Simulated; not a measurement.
**The In2S2 bilayer (AB) under a gate**

Aim: charge, voltage and capacitance of the In2S2 bilayer (AB) in a field-effect set-up.

Main program and level: unnamed code; plane-wave DFT, PBE-D3(BJ), built-in PAW.

## (1) Starting point

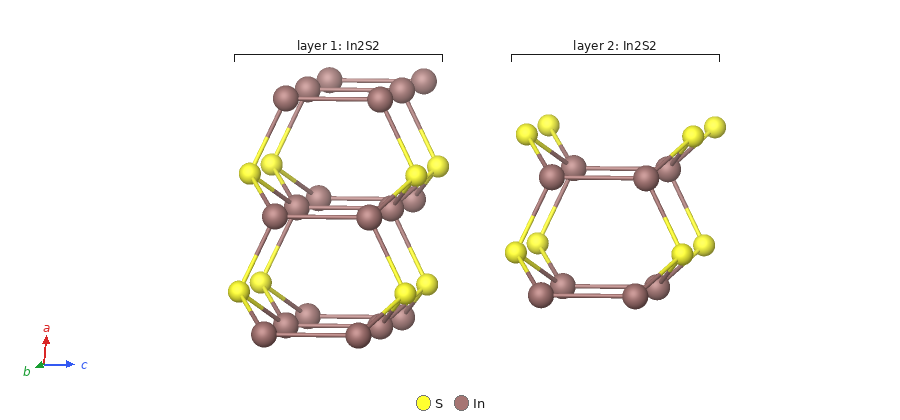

The cell as given, from the side, with the c axis across the page (sulfur yellow, indium brown). 2×2×1 cells are drawn. Some periodic images of atoms are drawn too.

The cell holds 8 atoms: 4 S and 4 In. Cell: a = 3.900 Å, b = 3.900 Å, c = 57.025 Å, α = 90.0°, β = 90.0°, γ = 120.0°. Regions: layer 1: In2S2, 4 atoms (2 S and 2 In); layer 2: In2S2, 4 atoms (2 S and 2 In). Vacuum lies along c.

## (2) Relaxation

The starting cell is a guess, so the in-plane lattice and the atoms are relaxed first, with the slab cut off from its images along the normal.

File input.yaml:

```yaml
crystal:
  lattice:
    - [3.9, 0.0, 0.0]
    - [-1.95, 3.3774990748, 0.0]
    - [0.0, 0.0, 57.0251121992]
  atoms:
    - { symbol: S, position: [0.3333333333, 0.6666666667, 0.3857949446] }
    - { symbol: In, position: [0.0, 0.0, 0.4048440618] }
    - { symbol: In, position: [0.0, 0.0, 0.454646682] }
    - { symbol: S, position: [0.3333333333, 0.6666666667, 0.4736957992] }
    - { symbol: S, position: [0.6666666667, 0.3333333333, 0.5263042008] }
    - { symbol: In, position: [0.3333333333, 0.6666666667, 0.545353318] }
    - { symbol: In, position: [0.3333333333, 0.6666666667, 0.5951559382] }
    - { symbol: S, position: [0.6666666667, 0.3333333333, 0.6142050554] }
  periodic: [true, true, false]
kpoints:
  mp_grid: { grid: [12, 12, 1] }
hamiltonian:
  xc: pbe
  dispersion: d3bj
scf:
  occupations: { method: fermi_dirac, width: 0.05 }
  convergence: { dr2_threshold: 1.0e-09 }
relax:
  f_tol: 0.004
  max_steps: 90
  cell: {}
output:
  write_potential: true
  write_density: true
  volumetric_format: npy
```

Command:

```console
> dft run input.yaml --threads 4 --pin off --max-ram 16384MiB --backend cpu --events-out ev --progress --plain --runs-dir out
```

Numbers of over 12 decimals in the logs are rounded to 6 here.

The log of the run:

```text
Warning: relax.cell: scf.convergence.dr2_threshold = 1e-9 eV is looser than the 1.50899039986e-10 eV advised for a relaxation that steers and ends on the stress (1e-10 eV for each atom of the cell: 8, times the square of relax.cell.stress_2d_tol = 0.05 N/m over 23.0 Å (the atoms' height at the walk's start and 5 Å past either face), 2.172e-2 GPa, over a crystal's default 0.05). What an SCF threshold leaves in a stress goes as its square root, and in the free energy as the threshold itself, and one threshold admits the most on a small cell: [figures from the program's tests cut] Set scf.convergence.dr2_threshold to 1.50899039986e-10 eV or tighter. [rest of the remark cut]
Engine: dft, aarch64-unknown-linux-gnu
Pseudopotentials: kind: paw
Pseudopotential: S, paw, valence charge 6, recommended cutoff 420 eV (normal), S.paw
Pseudopotential: In, paw, valence charge 13, recommended cutoff 420 eV (normal), In.paw
Functional definition: PBE
  parameter kappa = 0.804
  parameter beta = 0.066725
  exchange = pbe_x(kappa = kappa, mu = beta*pi^2/3)
  correlation = pbe_c(beta = beta)
Crystal: 8 atoms, lattice volume = 751.149 Å³
Basis set: ecut = 420 eV, 14891 PW (Γ), exchange–correlation on 54×54×768 points (8 copies of the dense FFT grid, shifted against one another)
Bands: 46, of which v1, the nominal top of the filled ones, is band 38 counted from 1 (37 counted from 0)
Symmetry: 6 space group operations
Space group: P3m1 (ITA 156), of the structure as read, at distance tolerance 9.1e-5 Å
k-points: 19 of 144 (time reversal used)
Non-local potential: S, projectors of the file, l = 0: 2, l = 1: 2, l = 2: 2
Non-local potential: In, projectors of the file, l = 0: 2, l = 1: 2, l = 2: 2, l = 3: 2
PAW form: soft (Blöchl's): semilocal exchange-correlation on the pseudo side does not see the compensation charge
PAW one-centre angular grid: S, 110 points (default); XC on 64 Gauss nodes
PAW one-centre angular grid: In, 590 points (default); XC on 64 Gauss nodes
Initial density: superposition of atomic densities (neutral atoms: chi_scale 0, normalization atom), corrected by the library's trained network
Initial wavefunctions: pseudopotential atomic-orbital guess
Functional: x = pbe(κ = 0.804, μ = 0.219515), c = pbe(β = 0.066725)
SCF iter   1: F=—  HF=-26005.664089 eV  |F-HF|=—  |Δ(HF+E_count)|=         —  Δρ=1.06e-3  dr2=2.73e-2  ethr=1.77e-3  ⟨swp⟩=14.2  Hψ=5737  notcnv=0
preconditioner: auto → Resta (q_TF=auto, 1.862 Å⁻¹)  ε∞=1.8  [insulator: Δε(μ)=1.104 eV  Ē_g=13.493 eV  σ=0.050 eV  W_gap=1.00  n_scr=38 (ndim 8)  ℏωp=11.8 eV  f_vac=0.708  D(μ)=0.00/eV (n_scr^D=0)  ε∞_Penn≈1.8  vacuum switching on, ρ_ref=1.3e-2 e/Å³]
SCF iter   2: F=—  HF=-26005.663842 eV  |F-HF|=—  |Δ(HF+E_count)|=   2.47e-4  Δρ=6.37e-4  dr2=3.37e-2  ethr=3.60e-5  ⟨swp⟩=3.5  Hψ=2016  notcnv=0  defer=64
SCF iter   3: F=—  HF=-26005.660748 eV  |F-HF|=—  |Δ(HF+E_count)|=   3.09e-3  Δρ=3.24e-4  dr2=5.72e-3  ethr=3.60e-5  ⟨swp⟩=2.5  Hψ=1108  notcnv=0  defer=64
SCF iter   4: F=—  HF=-26005.660523 eV  |F-HF|=—  |Δ(HF+E_count)|=   2.25e-4  Δρ=1.52e-4  dr2=1.85e-4  ethr=7.53e-6  ⟨swp⟩=2.5  Hψ=1085  notcnv=0  defer=64
SCF iter   5: F=—  HF=-26005.660964 eV  |F-HF|=—  |Δ(HF+E_count)|=   4.41e-4  Δρ=5.83e-5  dr2=3.19e-5  ethr=2.44e-7  ⟨swp⟩=3.3  Hψ=1935  notcnv=0  defer=64
SCF iter   6: F=—  HF=-26005.661031 eV  |F-HF|=—  |Δ(HF+E_count)|=   6.72e-5  Δρ=2.30e-5  dr2=2.90e-5  ethr=4.20e-8  ⟨swp⟩=2.9  Hψ=1801  notcnv=0  defer=64
SCF iter   7: F=—  HF=-26005.661031 eV  |F-HF|=—  |Δ(HF+E_count)|=   4.48e-7  Δρ=1.53e-5  dr2=1.78e-5  ethr=3.81e-8  ⟨swp⟩=2.8  Hψ=1250  notcnv=0  defer=64
SCF iter   8: F=—  HF=-26005.661031 eV  |F-HF|=—  |Δ(HF+E_count)|=   2.69e-7  Δρ=7.70e-6  dr2=2.95e-6  ethr=2.34e-8  ⟨swp⟩=1.5  Hψ=982  notcnv=0  defer=64
SCF iter   9: F=—  HF=-26005.661193 eV  |F-HF|=—  |Δ(HF+E_count)|=   1.62e-4  Δρ=3.20e-6  dr2=1.83e-7  ethr=3.88e-9  ⟨swp⟩=2.9  Hψ=1696  notcnv=0  defer=64
SCF iter  10: F=—  HF=-26005.661193 eV  |F-HF|=—  |Δ(HF+E_count)|=   2.10e-9  Δρ=2.03e-6  dr2=9.88e-8  ethr=2.40e-10  ⟨swp⟩=2.6  Hψ=1459  notcnv=0  defer=64
SCF iter  11: F=—  HF=-26005.661193 eV  |F-HF|=—  |Δ(HF+E_count)|=   7.70e-9  Δρ=5.33e-7  dr2=8.00e-9  ethr=1.30e-10  ⟨swp⟩=2.3  Hψ=1573  notcnv=0  defer=64
SCF iter  12: F=—  HF=-26005.661193 eV  |F-HF|=—  |Δ(HF+E_count)|=  4.77e-10  Δρ=1.94e-7  dr2=1.79e-9  ethr=1.05e-11  ⟨swp⟩=3.1  Hψ=1761  notcnv=0  defer=64
SCF iter  13: F=-26005.661193 eV  HF=-26005.661193 eV  |F-HF|=2.62e-10  |Δ(HF+E_count)|=    0.00e0  Δρ=1.30e-7  dr2=6.90e-10  ethr=1.32e-12  ⟨swp⟩=9.8  Hψ=6377  notcnv=0
SCF 1 converged in 13 iterations: F = -26005.661193 eV  dr2 = 6.90e-10
  greatest PAW one-centre occupation: 0.982 electrons in one spin orbital (limit 2), on the In atom at site 6 (counted from 0), in its partial waves of l = 2
relax step   1: F+E_penalty+E_count = -26005.66119308 eV  Δ(F+E_penalty+E_count) = +0.000e0 eV  max|allowed force component| = 7.881e-1 eV/Å  Δτ_max = 0.0000 Å  P = +2.820 N/m  Ω = 751.149 Å³  fix = [c, alpha, beta]  reactions: c +0.000 N/m  (13 SCF iters, accepted)
Crystal: 8 atoms, lattice volume = 738.188 Å³
Basis set: ecut = 420 eV, 14495 PW (Γ), exchange–correlation on 54×54×768 points (8 copies of the dense FFT grid, shifted against one another)
Initial density: handed on by an earlier stage of this run
Initial wavefunctions: those handed on with the density
iter 1 solved again at ethr=2.24e-4 eV; its pass at ethr=3.10e-3 eV (dr2=1.71e-1 eV) is discarded
SCF iter   1: F=—  HF=-26005.717857 eV  |F-HF|=—  |Δ(HF+E_count)|=         —  Δρ=4.63e-3  dr2=1.71e-1  ethr=2.24e-4  ⟨swp⟩=2.2  Hψ=6313  notcnv=0
preconditioner: auto → Resta (q_TF=auto, 1.868 Å⁻¹)  ε∞=1.8  [insulator: Δε(μ)=1.443 eV  Ē_g=13.356 eV  σ=0.050 eV  W_gap=1.00  n_scr=32 (ndim 8)  ℏωp=11.9 eV  f_vac=0.711  D(μ)=0.00/eV (n_scr^D=0)  ε∞_Penn≈1.8  vacuum switching on, ρ_ref=1.3e-2 e/Å³]
SCF iter   2: F=—  HF=-26005.685949 eV  |F-HF|=—  |Δ(HF+E_count)|=   3.19e-2  Δρ=2.52e-3  dr2=4.64e-2  ethr=2.24e-4  ⟨swp⟩=4.6  Hψ=1905  notcnv=0  defer=2
SCF iter   3: F=—  HF=-26005.680655 eV  |F-HF|=—  |Δ(HF+E_count)|=   5.29e-3  Δρ=1.31e-3  dr2=2.61e-2  ethr=6.11e-5  ⟨swp⟩=4.0  Hψ=2097  notcnv=0  defer=22
SCF iter   4: F=—  HF=-26005.679254 eV  |F-HF|=—  |Δ(HF+E_count)|=   1.40e-3  Δρ=4.54e-4  dr2=1.91e-2  ethr=3.44e-5  ⟨swp⟩=3.3  Hψ=1386  notcnv=0  defer=34
SCF iter   5: F=—  HF=-26005.677268 eV  |F-HF|=—  |Δ(HF+E_count)|=   1.99e-3  Δρ=1.85e-4  dr2=2.04e-4  ethr=2.51e-5  ⟨swp⟩=2.2  Hψ=1119  notcnv=0  defer=35
[...]
SCF iter   7: F=—  HF=-26005.779414 eV  |F-HF|=—  |Δ(HF+E_count)|=   9.37e-5  Δρ=1.48e-5  dr2=4.35e-6  ethr=1.81e-8  ⟨swp⟩=3.3  Hψ=1871  notcnv=0  defer=37
SCF iter   8: F=—  HF=-26005.779575 eV  |F-HF|=—  |Δ(HF+E_count)|=   1.60e-4  Δρ=8.24e-6  dr2=4.71e-6  ethr=5.72e-9  ⟨swp⟩=2.8  Hψ=1493  notcnv=0  defer=37
SCF iter   9: F=—  HF=-26005.779574 eV  |F-HF|=—  |Δ(HF+E_count)|=   3.91e-7  Δρ=4.23e-6  dr2=1.95e-7  ethr=5.72e-9  ⟨swp⟩=1.9  Hψ=914  notcnv=0  defer=37
SCF iter  10: F=—  HF=-26005.779574 eV  |F-HF|=—  |Δ(HF+E_count)|=   1.01e-7  Δρ=1.27e-6  dr2=1.97e-8  ethr=2.57e-10  ⟨swp⟩=3.1  Hψ=1961  notcnv=0  defer=37
SCF iter  11: F=—  HF=-26005.779574 eV  |F-HF|=—  |Δ(HF+E_count)|=   9.23e-9  Δρ=4.43e-7  dr2=7.22e-9  ethr=2.59e-11  ⟨swp⟩=2.8  Hψ=1909  notcnv=0  defer=37
SCF iter  12: F=—  HF=-26005.779574 eV  |F-HF|=—  |Δ(HF+E_count)|=   1.14e-9  Δρ=1.90e-7  dr2=1.08e-9  ethr=9.50e-12  ⟨swp⟩=2.8  Hψ=1330  notcnv=0  defer=37
SCF iter  13: F=-26005.779574 eV  HF=-26005.779574 eV  |F-HF|=3.64e-11  |Δ(HF+E_count)|=  5.09e-11  Δρ=7.61e-8  dr2=5.21e-11  ethr=1.32e-12  ⟨swp⟩=9.9  Hψ=6157  notcnv=0
SCF 3 converged in 13 iterations: F = -26005.779574 eV  dr2 = 5.21e-11
relax step   3: F+E_penalty+E_count = -26005.77957442 eV  Δ(F+E_penalty+E_count) = -1.021e-1 eV  max|allowed force component| = 4.481e-2 eV/Å  Δτ_max = 0.1942 Å  P = -0.104 N/m  Ω = 744.583 Å³  energy of the carried Pulay correction = +3.871e-4 eV  fix = [c, alpha, beta]  reactions: c -0.000 N/m  (13 SCF iters, accepted)
[...]
relax step   4: F+E_penalty+E_count = -26005.78034205 eV  Δ(F+E_penalty+E_count) = -7.676e-4 eV  max|allowed force component| = 2.116e-2 eV/Å  Δτ_max = 0.0339 Å  P = -0.020 N/m  Ω = 743.228 Å³  energy of the carried Pulay correction = +4.674e-4 eV  fix = [c, alpha, beta]  reactions: c -0.000 N/m  (10 SCF iters, accepted)
[...]
relax step   5: F+E_penalty+E_count = -26005.78052757 eV  Δ(F+E_penalty+E_count) = -1.855e-4 eV  max|allowed force component| = 1.504e-3 eV/Å  Δτ_max = 0.0085 Å  P = +0.020 N/m  Ω = 742.526 Å³  energy of the carried Pulay correction = +5.091e-4 eV  fix = [c, alpha, beta]  reactions: c +0.000 N/m  (10 SCF iters, accepted)
Initial wavefunctions: pseudopotential atomic-orbital guess (no wavefunctions were taken with the density)
iter 1 solved again at ethr=1.90e-7 eV; its pass at ethr=3.10e-3 eV (dr2=1.44e-4 eV) is discarded
SCF iter   1: F=—  HF=-26005.780047 eV  |F-HF|=—  |Δ(HF+E_count)|=         —  Δρ=9.37e-6  dr2=1.14e-7  ethr=1.90e-7  ⟨swp⟩=5.7  Hψ=9224  notcnv=0
SCF iter   2: F=—  HF=-26005.780035 eV  |F-HF|=—  |Δ(HF+E_count)|=   1.14e-5  Δρ=4.43e-6  dr2=2.36e-8  ethr=1.51e-10  ⟨swp⟩=4.2  Hψ=2909  notcnv=0
SCF iter   3: F=—  HF=-26005.780035 eV  |F-HF|=—  |Δ(HF+E_count)|=   3.12e-8  Δρ=7.49e-7  dr2=3.48e-9  ethr=3.10e-11  ⟨swp⟩=2.1  Hψ=1635  notcnv=0
SCF iter   4: F=—  HF=-26005.780035 eV  |F-HF|=—  |Δ(HF+E_count)|=   1.20e-9  Δρ=3.08e-7  dr2=4.50e-9  ethr=1.32e-12  ⟨swp⟩=17.9  Hψ=8293  notcnv=0
SCF iter   5: F=—  HF=-26005.780035 eV  |F-HF|=—  |Δ(HF+E_count)|=  3.89e-10  Δρ=1.73e-7  dr2=1.05e-9  ethr=4.58e-12  ⟨swp⟩=2.0  Hψ=1002  notcnv=0
SCF iter   6: F=-26005.780035 eV  HF=-26005.780035 eV  |F-HF|=8.73e-11  |Δ(HF+E_count)|=  6.18e-11  Δρ=7.99e-8  dr2=5.96e-11  ethr=1.32e-12  ⟨swp⟩=8.9  Hψ=5209  notcnv=0
SCF 6 converged in 6 iterations: F = -26005.780035 eV  dr2 = 5.96e-11
relax step   6: F+E_penalty+E_count = -26005.78003544 eV  Δ(F+E_penalty+E_count) = +4.921e-4 eV  max|allowed force component| = 1.562e-3 eV/Å  Δτ_max = 0.0000 Å  P = +0.018 N/m  Ω = 742.526 Å³  fix = [c, alpha, beta]  reactions: c +0.000 N/m  stress off target by 1.79e-2 N/m on what of the cell is left free  SCF on the basis re-selected at this cell (its energy is not comparable with the rows above)  (6 SCF iters)
basis re-selected at this cell: Δ(F+E_penalty+E_count) = +4.921e-4 eV, ΔP = -0.002 N/m vs the last step (what re-selecting the basis moved, of the pressure what is left beyond the Pulay correction that the steps carried, after the strain that the cell walked since its last selection, with what the two solves' SCF thresholds leave and, on support functions, any second-order correction that the steps lacked; it is no m [...]
WARN: The output density's exchange-correlation potential varies sharply where the density is thin. Do not read a vacuum level from v_tot or v_xc, or from such a field of the output density. On a cell that repeats whose density bears no net charge and no dipole along the vacuum's axis use v_es (v_loc + v_h of the components); under efield.dipole_correction with no amplitude use v_es + v_field, which holds any externa [...]
SCF converged after 6 iterations
Free energy (F): -26005.780035 eV
Harris-Foulkes:  -26005.780035 eV  (|F-HF|=8.73e-11)
Internal energy: -26005.780035 eV  (E = F + TS)
E sigma→0 (E₀):  -26005.780035 eV
Entropy (-TS):   -0.000000 eV (-0.000 meV/atom)
Fermi energy:    -5.350586 eV
--- Per-component energies (eV) ---
  E_band       = -1194.555260
  E_kinetic    = 1396.571854
  E_local      = -371755.035451  (includes V_loc(G=0)·N_el)
  E_nonlocal   = 1584.750296
  E_hartree    = 184780.241271
  E_xc         = -1247.277916
  E_vxc        = -743.824471  (∫ρ·V_xc dr)
  E_paw        = -19023.692509  (= ΣΔE_a)
  E_vpaw       = -1237.499017  (= ΣTr[D̂ρ^β])
  E_aug_tail   = 0.000111  (compensation charges beyond the density's cutoff)
  E_ewald      = 178260.623111
  E_disp       = -1.960802  (pairwise vdW)
  E_smearing   = -0.000000  (= −TS)
  E_closure    = 0.000000  (closes the sum)
  Σ components = -26005.780035   (vs F -26005.780035, Δ=0.00e0)
--- Forces (eV/Å), atoms counted from 1 ---
  atom   1  S      0.00000000    -0.00000000    -0.00154629
  atom   2  In     0.00000000     0.00000000    -0.00094671
  atom   3  In     0.00000000     0.00000000    -0.00059822
  atom   4  S      0.00000000    -0.00000000     0.00053342
  atom   5  S      0.00000000    -0.00000000    -0.00063217
  atom   6  In     0.00000000     0.00000000     0.00066674
  atom   7  In     0.00000000     0.00000000     0.00096198
  atom   8  S      0.00000000    -0.00000000     0.00156167
  max |Σ_I F_I| component: 4.16e-7 eV/Å
--- 2D stress c σ (N/m, compression-positive) ---
        0.017946      -0.000000       0.000000
        0.000000       0.017946      -0.000000
        0.000000      -0.000000       0.000000
  P = ½ c Tr σ = 0.0179 N/m
--- Band table (eV; the first three rows and the last of 19) ---
  k-point 0: bands = [... 34 lower, -7.0570, -7.0570, -6.8230, -6.1347, -4.7371, -4.1729, -3.1497, -3.1070, ... 4 higher]
  k-point 1: bands = [... 34 lower, -7.1673, -7.1214, -6.6709, -6.1002, -4.3836, -3.9545, -2.8259, -2.7729, ... 4 higher]
  k-point 2: bands = [... 34 lower, -7.3589, -7.2929, -6.5651, -6.1363, -3.7959, -3.5804, -2.4909, -2.4438, ... 4 higher]
  k-point 18: bands = [... 34 lower, -7.8755, -7.7906, -7.3192, -7.2068, -3.7079, -3.6766, -2.8788, -2.8720, ... 4 higher]
  the weakly bound empty levels are not read free of the cell's end (no_gap_told)
--- Relaxed structure (5 steps of the walk, 5 accepted, 1 SCFs on fresh bases) ---
  F+E_penalty+E_count = -26005.78003544 eV   max|allowed force component| = 1.562e-3 eV/Å   (the final SCF, on the basis selected at the relaxed cell)
  cell:  # Å, volume = 742.5259 Å³
    - [3.877550, 0.0, 0]
    - [-1.938775, 3.358057, 0]
    - [0, 0, 57.0251121992]
  atoms:
    - { symbol: S, position: [0.333333, 0.666667, 0.384027] }
    - { symbol: In, position: [-1.8503717076008884e-17, -3.238150488543893e-17, 0.404926] }
    - { symbol: In, position: [-1.850371707600888e-17, -3.238150488543893e-17, 0.453980] }
    - { symbol: S, position: [0.333333, 0.666667, 0.474747] }
    - { symbol: S, position: [0.666667, 0.333333, 0.525244] }
    - { symbol: In, position: [0.333333, 0.666667, 0.546022] }
    - { symbol: In, position: [0.333333, 0.666667, 0.595078] }
    - { symbol: S, position: [0.666667, 0.333333, 0.615976] }
```

Wall time 2.1 min (4 threads of Arm Neoverse V1, shared host); peak memory 1.4 GiB; 8.4 min of CPU time.

Step by step:

| step | energy less that of the first step (eV) | largest force component (eV/Å) | volume (Å³) |
| --- | --- | --- | --- |
| 1 | 0.0000 | 0.7881 | 751.15 |
| 2 | -0.0163 | 0.9282 | 738.19 |
| 3 | -0.1184 | 0.0448 | 744.58 |
| 4 | -0.1191 | 0.0212 | 743.23 |
| 5 | -0.1193 | 0.0015 | 742.53 |
| 6* | -0.1188 | 0.0016 | 742.53 |

Relaxation steps marked * repeat the geometry before them on a plane-wave basis chosen anew for their cell, so energy and pressure can jump there.

The run keeps the 6 symmetry operations that it works with, so distortions that break them were not tested.

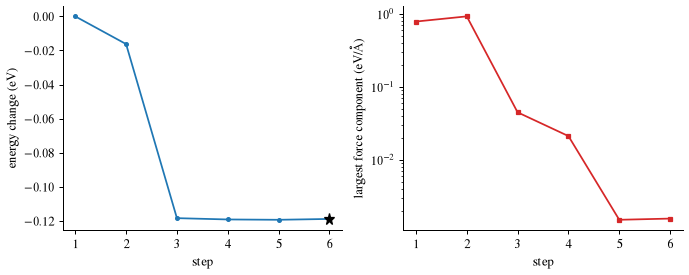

Energy and largest force along the relaxation. Stars mark steps on a basis chosen anew.

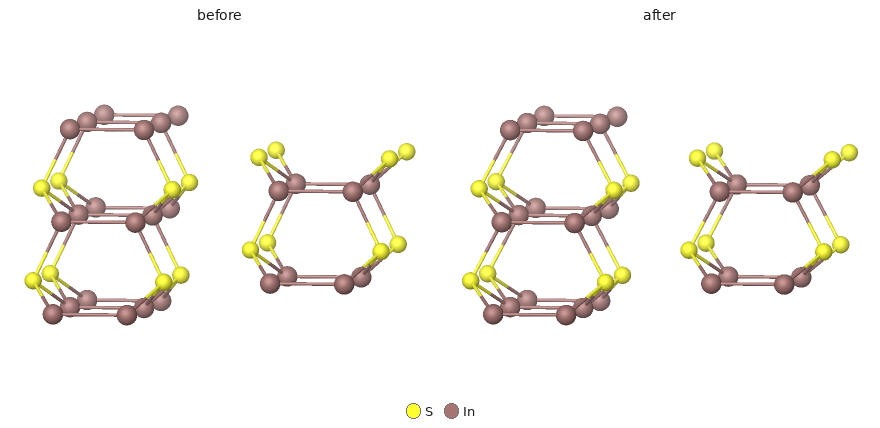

Before and after, at one scale.

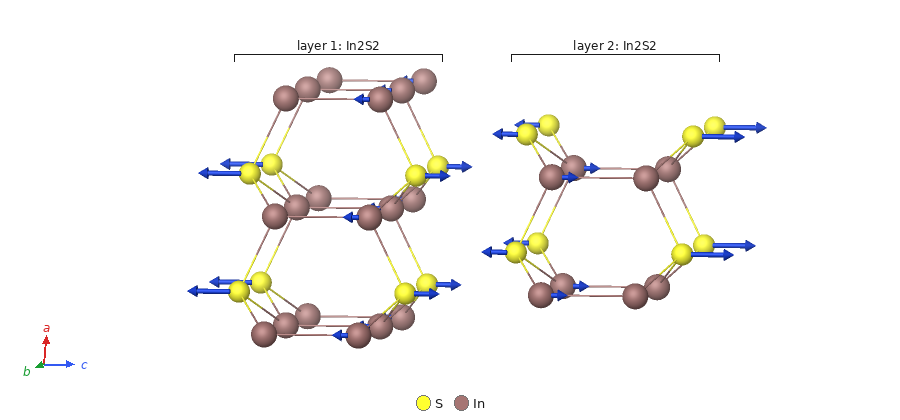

Displacements in the relaxation, exaggerated, measured against the changing cell; the longest in the cell stands for 0.10 Å. 2×2×1 cells are drawn. Some periodic images of atoms are drawn too.

| cell as run | before | after | change |
| --- | --- | --- | --- |
| a (Å) | 3.900 | 3.878 | -0.6 % |
| b (Å) | 3.900 | 3.878 | -0.6 % |

The atoms that moved most (Å, along periodic axes as changes of fractional coordinates times the final cell, across vacuum about the mean position):

| atom | dx | dy | dz | length |
| --- | --- | --- | --- | --- |
| S8 | 0.000 | 0.000 | 0.101 | 0.101 |
| S1 | 0.000 | 0.000 | -0.101 | 0.101 |
| S5 | 0.000 | 0.000 | -0.060 | 0.060 |
| S4 | 0.000 | 0.000 | 0.060 | 0.060 |
| In6 | 0.000 | 0.000 | 0.038 | 0.038 |
| In3 | 0.000 | 0.000 | -0.038 | 0.038 |

The lattice constant a goes from 3.900 to 3.878 Å.

(Part 1 of 3 ends here.)

[Logs are printed without paths, hosts, clocks, repeated set-up lines and the standing remarks that a program may print on its own settings, such as how far it seeks lower states.]

[Hosts, paths, dates, database ids (printed as entryN), source tags and the programs' standing remarks are cut or masked in the printed files.]

[Maps of the electrostatic potential energy from the program leave out the sawtooth potential of an applied field or a dipole correction, so their vacuum need not be flat; planar profiles and work functions include it.]
